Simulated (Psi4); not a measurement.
**C4H8Cl2 (1,2-dichlorobutane) at wB97X-V/6-31G(d) (spherical functions)**

What is the energy change on altering one bond length of C4H8Cl2 (1,2-dichlorobutane) at wB97X-V/6-31G* (spherical functions)? The job is set up through a Python script.

The calculation is run with Psi4 1.11.

1 further run of the same task is left out (it didn't finish).

## Step 1: The structure to begin with

C4H8Cl2 has 14 atoms, charge 0, and is taken as a singlet. As SMILES, `CCC(Cl)CCl`. The coordinates come from a PBE0-D4/def2-TZVP relaxation. This is one conformer, not always the lowest.

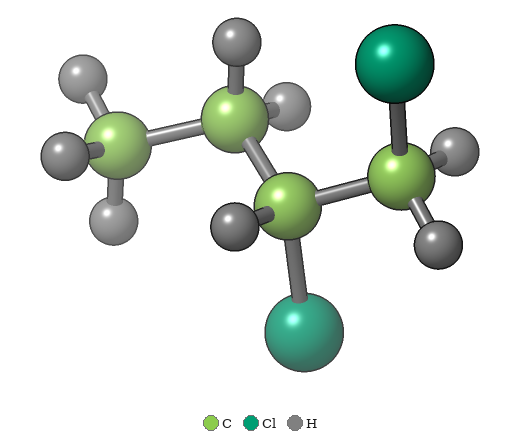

Viewed from a chosen angle; carbon green, chlorine teal, hydrogen grey.

## Step 2: A single-point energy at wB97X-V/6-31G(d) (spherical functions)

Contents of c4h8cl2.xyz:

```xyz
14
C4H8Cl2
C     -1.929300     0.107450     0.342320
C     -0.522780     0.571810     0.016290
C      0.485400    -0.551970    -0.082940
Cl     0.100560    -1.621490    -1.478900
C      1.911460    -0.090770    -0.295280
Cl     2.519050     0.775150     1.141160
H     -2.605720     0.959520     0.429820
H     -1.953380    -0.434840     1.291410
H     -2.318500    -0.554400    -0.433290
H     -0.510490     1.133660    -0.923430
H     -0.163860     1.250510     0.796450
H      0.435480    -1.196100     0.797050
H      2.572600    -0.938890    -0.457600
H      1.979500     0.590360    -1.143080
```

Contents of calc.py:

```python
import psi4

psi4.set_memory('2200 MB')
psi4.set_num_threads(1)
psi4.set_output_file('psi4.out', False)

with open('c4h8cl2.xyz') as f:
    atoms = ''.join(f.readlines()[2:])
m = psi4.geometry('0 1\n' + atoms + 'symmetry c1')

psi4.set_options({
    'reference': 'rks',
    'puream': True,
    'e_convergence': 1e-09,
    'd_convergence': 1e-08,
    'scf_type': 'pk',
    'dft_radial_points': 99,
    'dft_spherical_points': 590,
})

e_tot, wfn = psi4.energy("wb97x-v/6-31G*", return_wfn=True)
print(f'wb97x-v/6-31G* energy: {e_tot:.10f} Eh')
```

On the command line:

```
$ python calc.py
```

psi4.out:

```text
[...]
  Running in c1 symmetry.
[...]
  Nuclear repulsion =  361.142680908790794
[...]
  Multiplicity = 1
[...]
  Nalpha       = 33
  Nbeta        = 33
[...]
    Number of basis functions: 108
[...]
   @RKS iter   1: -1077.32322453945562   -3.91435e-01   4.09573e-03 ADIIS/DIIS
[...]
   @RKS iter  12: -1077.43590833477674   -1.13687e-12   3.06762e-09 DIIS
[...]
    Orbital Energies [Eh]
    ---------------------
    Doubly Occupied:
       1A   -101.513092     2A   -101.510282     3A    -10.357044
       4A    -10.349901     5A    -10.290477     6A    -10.271214
       7A     -9.556519     8A     -9.553336     9A     -7.312732
      10A     -7.309347    11A     -7.302378    12A     -7.302120
      13A     -7.299295    14A     -7.299157    15A     -1.034237
      16A     -0.981537    17A     -0.911396    18A     -0.846961
      19A     -0.774672    20A     -0.716139    21A     -0.610221
      22A     -0.588580    23A     -0.579520    24A     -0.549842
      25A     -0.523704    26A     -0.494924    27A     -0.475546
      28A     -0.467803    29A     -0.452211    30A     -0.421793
      31A     -0.407940    32A     -0.405951    33A     -0.401027
[...]
  @RKS Final Energy: -1077.43590833477674
   => Energetics <=
    Nuclear Repulsion Energy =            361.1426809087907941
    One-Electron Energy =               -2199.2496476074429665
    Two-Electron Energy =                 819.9093657164626165
    DFT Exchange-Correlation Energy =     -59.4981718362791625
    Empirical Dispersion Energy =           0.0000000000000000
    VV10 Nonlocal Energy =                  0.2598644836921497
    Total Energy =                      -1077.4359083347767410
[...]
 Multipole Moments:
 ------------------------------------------------------------------------------------
     Multipole            Electronic (a.u.)      Nuclear  (a.u.)        Total (a.u.)
 ------------------------------------------------------------------------------------
 L = 1.  Multiply by 2.5417464519 to convert [e a0] to [Debye]
 Dipole X            :          8.5485703           -8.7774036           -0.2288333
 Dipole Y            :         -2.6405549            2.8090477            0.1684929
 Dipole Z            :         -1.1479464            1.1699109            0.0219646
 Magnitude           :                                                    0.2850210
[...]
```

Standard output:

```text
wb97x-v/6-31G* energy: -1077.4359083348 Eh
```

It took 11 min on 1 thread of Intel Xeon Platinum 8259CL at 2.50GHz (Skylake/Cascade Lake), shared host; peak memory 1.1 GiB.

## Step 3: The distorted shape at the same level

Contents of job.py:

```python
import psi4

psi4.set_memory(2200000000)
psi4.set_num_threads(1)
psi4.core.set_output_file('c4h8cl2.out', False)

mol = psi4.geometry("""
0 1
C     -1.734685     0.438400     0.730155
C     -0.328165     0.902760     0.404125
C      0.680015    -0.221020     0.304895
Cl     0.295175    -1.290540    -1.091065
C      2.106075     0.240180     0.092555
Cl     2.713665     1.106100     1.528995
H     -2.411105     1.290470     0.817655
H     -1.758765    -0.103890     1.679245
H     -2.318500    -0.554400    -0.433290
H     -0.315875     1.464610    -0.535595
H      0.030755     1.581460     1.184285
H      0.630095    -0.865150     1.184885
H      2.767215    -0.607940    -0.069765
H      2.174115     0.921310    -0.755245
symmetry c1
no_reorient
no_com
""")

psi4.set_options({
    'puream': True,
    'e_convergence': 1e-09,
    'd_convergence': 1e-08,
    'scf_type': 'pk',
    'dft_radial_points': 99,
    'dft_spherical_points': 590,
})

e, wfn = psi4.energy('wb97x-v/6-31G*', return_wfn=True)
print('E =', round(e, 9))
```

On the command line:

```
$ python job.py
```

c4h8cl2.out:

```text
[...]
  Running in c1 symmetry.
[...]
  Nuclear repulsion =  359.520307555226964
[...]
  Multiplicity = 1
[...]
  Nalpha       = 33
  Nbeta        = 33
[...]
    Number of basis functions: 108
[...]
   @RKS iter   1: -1077.23414018595304   -5.32808e-01   4.12773e-03 DIIS/ADIIS
[...]
   @RKS iter  12: -1077.35839071513715   -1.59162e-12   3.88705e-09 DIIS
[...]
    Orbital Energies [Eh]
    ---------------------
    Doubly Occupied:
       1A   -101.514804     2A   -101.509125     3A    -10.358663
       4A    -10.351291     5A    -10.316823     6A    -10.297279
       7A     -9.558247     8A     -9.552028     9A     -7.314441
      10A     -7.308130    11A     -7.304117    12A     -7.303854
      13A     -7.297909    14A     -7.297861    15A     -1.035211
      16A     -0.982097    17A     -0.911225    18A     -0.845142
      19A     -0.767612    20A     -0.715343    21A     -0.606722
      22A     -0.590374    23A     -0.582774    24A     -0.542798
      25A     -0.526256    26A     -0.485038    27A     -0.479737
      28A     -0.469240    29A     -0.429885    30A     -0.412829
      31A     -0.407348    32A     -0.403627    33A     -0.388333
[...]
  @RKS Final Energy: -1077.35839071513715
   => Energetics <=
    Nuclear Repulsion Energy =            359.5203075552269638
    One-Electron Energy =               -2195.9236284911294206
    Two-Electron Energy =                 818.1818084604466321
    DFT Exchange-Correlation Energy =     -59.3963683554699671
    Empirical Dispersion Energy =           0.0000000000000000
    VV10 Nonlocal Energy =                  0.2594901157886073
    Total Energy =                      -1077.3583907151371477
[...]
 Multipole Moments:
 ------------------------------------------------------------------------------------
     Multipole            Electronic (a.u.)      Nuclear  (a.u.)        Total (a.u.)
 ------------------------------------------------------------------------------------
 L = 1.  Multiply by 2.5417464519 to convert [e a0] to [Debye]
 Dipole X            :       -102.7061911          102.5887999           -0.1173911
 Dipole Y            :        -15.1263794           15.4067670            0.2803876
 Dipole Z            :        -37.1068131           37.2415225            0.1347094
 Magnitude           :                                                    0.3324824
[...]
```

The script printed:

```text
E = -1077.358390715
```

Wall time 9.9 min (1 thread of Intel Xeon Platinum 8259CL at 2.50GHz (Skylake/Cascade Lake), shared host); peak memory 1.1 GiB.

## Step 4: What came out

Level: wB97X-V/6-31G* (spherical functions).

| quantity | value |
| --- | --- |
| first shape: total energy | -1077.43591 Eh |
| first shape: dipole moment | 0.72 D |
| first shape: HOMO energy | -10.91 eV |
| first shape: LUMO energy | 2.81 eV |
| first shape: HOMO–LUMO gap | 13.72 eV |
| distorted shape: total energy | -1077.35839 Eh |
| distorted shape: dipole moment | 0.85 D |
| distorted shape: HOMO energy | -10.57 eV |
| distorted shape: LUMO energy | 2.67 eV |
| distorted shape: HOMO–LUMO gap | 13.24 eV |
| energy change with the C1–H9 bond stretched from 1.091 to 1.637 Å | 2.109 eV |

What this shows: With the C1–H9 bond stretched from 1.091 to 1.637 Å the energy rises by 2.11 eV (49 kcal/mol). The first shape isn't relaxed at this level, so the change isn't measured from a minimum.
